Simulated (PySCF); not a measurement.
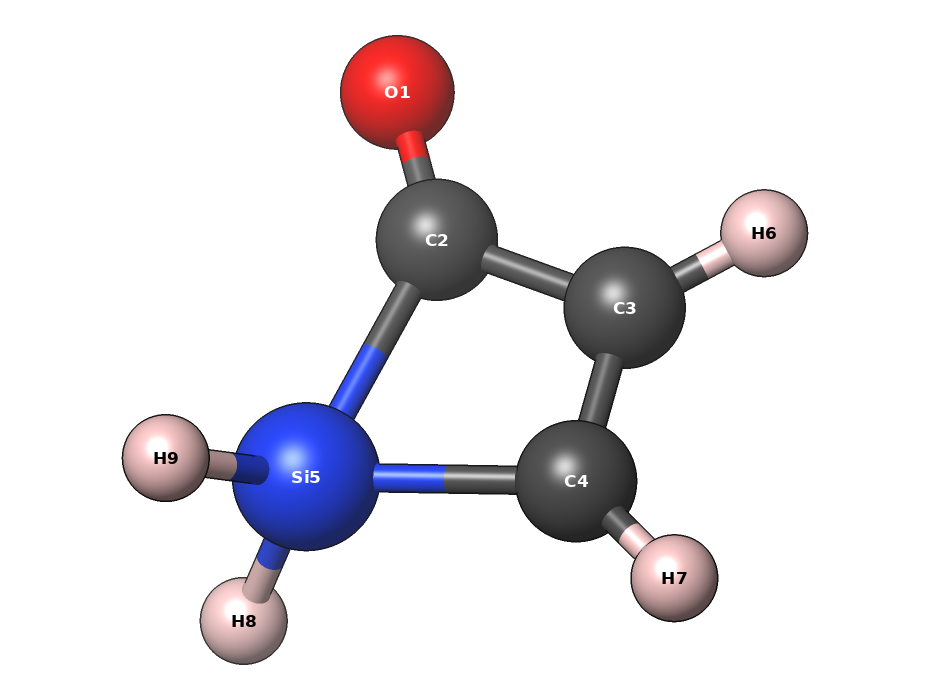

Computed geometry: GFN2-xTB optimisation. No frequency run is at hand to confirm it as a minimum. Properties computed with B3LYP/pcJ-1 indirect spin-spin coupling, non-relativistic, gas phase (PySCF 2.14.0). Isotopes: 13C, 1H, 17O, 29Si.

Give the spin–spin coupling constants of these pairs, with the number of bonds between them: C2/Si5, C4/H7, Si5/H9, C3/Si5, C4/H6, C4/H9, C3/H8, H6/H7.

| pair | bonds apart | J (Hz) |
| --- | --- | --- |
| C2, Si5 | 1 | −56.4 |
| C4, H7 | 1 | 169.2 |
| Si5, H9 | 1 | −224.7 |
| C3, Si5 | 2 | −37.3 |
| C4, H6 | 2 | 1.2 |
| C4, H9 | 2 | 3.3 |
| C3, H8 | 3 | 7.2 |
| H6, H7 | 3 | 7.3 |

The geometry is semi-empirical. Around Si such bond lengths and angles can be off by a tenth of an ångström or more and by several degrees, and values that hang on the shape move with them.

The B3LYP/pcJ-1 indirect spin-spin coupling run behind this (9 atoms in its input) took 50 s of wall time on one thread of Arm Neoverse N1, with a peak memory of 0.75 GiB. The host was shared with other jobs, which can slow a run.
